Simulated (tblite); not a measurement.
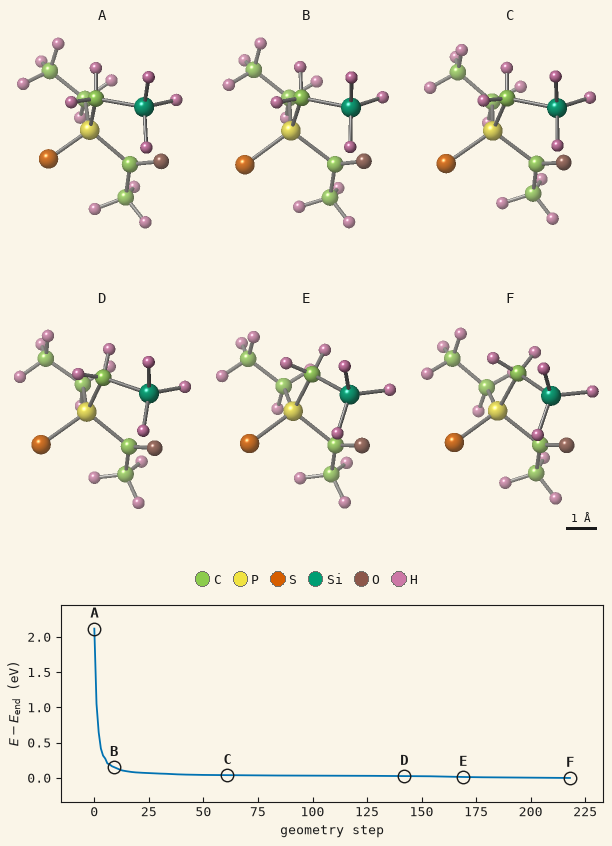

Frames of a relaxation of C5H13OPSSi, marked on the history of the run. Style: ball-and-stick. Shown from a free direction.

Method: GFN2-xTB geometry optimisation, gas phase (tblite). 

Question: What happens along the run?

Answer: After 218 geometry steps the energy has fallen by 2.118 eV. The largest moves after the best rigid fit, 1.16 Å, are those of H atoms. Largest moves by element: H 1.16 Å, C 0.62 Å, S 0.57 Å, Si 0.30 Å, O 0.22 Å, P 0.12 Å. Some distances before and after: P–S 1.713 → 1.942 Å, O–Si 2.714 → 2.621 Å, C–P 1.802 → 1.861 Å, C–Si 1.870 → 1.926 Å. Among the angles between lasting bonds that change: C–P–C 112.8° → 103.0°, S–P–C 108.2° → 116.8°, C–Si–H 108.7° → 101.8°. Groups turn about C–P by about 40°, C–Si by about 35°, C–P by about 25°. From step 0 to 9: the S atom moves most (0.32 Å), energy −1.965 eV. From step 9 to 61: an H atom moves most (0.38 Å), energy −0.114 eV. From step 61 to 142: H atoms move most (0.38 Å), energy −0.012 eV. From step 142 to 169: an H atom moves most (0.49 Å), energy −0.014 eV. From step 169 to 218: an H atom moves most (0.32 Å), energy −0.014 eV.

```json
{"step": "0", "E − E(0), eV": "0.0000"}
{"step": "1", "E − E(0), eV": "-1.0667"}
{"step": "2", "E − E(0), eV": "-1.4714"}
{"step": "3", "E − E(0), eV": "-1.7006"}
{"step": "4", "E − E(0), eV": "-1.8011"}
{"step": "5", "E − E(0), eV": "-1.8433"}
{"step": "6", "E − E(0), eV": "-1.9131"}
{"step": "7", "E − E(0), eV": "-1.9257"}
{"step": "8", "E − E(0), eV": "-1.9510"}
{"step": "9", "E − E(0), eV": "-1.9646"}
{"step": "10", "E − E(0), eV": "-1.9793"}
{"step": "21", "E − E(0), eV": "-2.0436"}
{"step": "32", "E − E(0), eV": "-2.0582"}
{"step": "43", "E − E(0), eV": "-2.0718"}
{"step": "54", "E − E(0), eV": "-2.0769"}
{"step": "65", "E − E(0), eV": "-2.0792"}
{"step": "76", "E − E(0), eV": "-2.0827"}
{"step": "87", "E − E(0), eV": "-2.0842"}
{"step": "98", "E − E(0), eV": "-2.0848"}
{"step": "109", "E − E(0), eV": "-2.0857"}
{"step": "119", "E − E(0), eV": "-2.0869"}
{"step": "130", "E − E(0), eV": "-2.0891"}
{"step": "141", "E − E(0), eV": "-2.0907"}
{"step": "152", "E − E(0), eV": "-2.0937"}
{"step": "163", "E − E(0), eV": "-2.1007"}
{"step": "174", "E − E(0), eV": "-2.1076"}
{"step": "185", "E − E(0), eV": "-2.1102"}
{"step": "196", "E − E(0), eV": "-2.1150"}
{"step": "207", "E − E(0), eV": "-2.1174"}
{"step": "218", "E − E(0), eV": "-2.1184"}
```
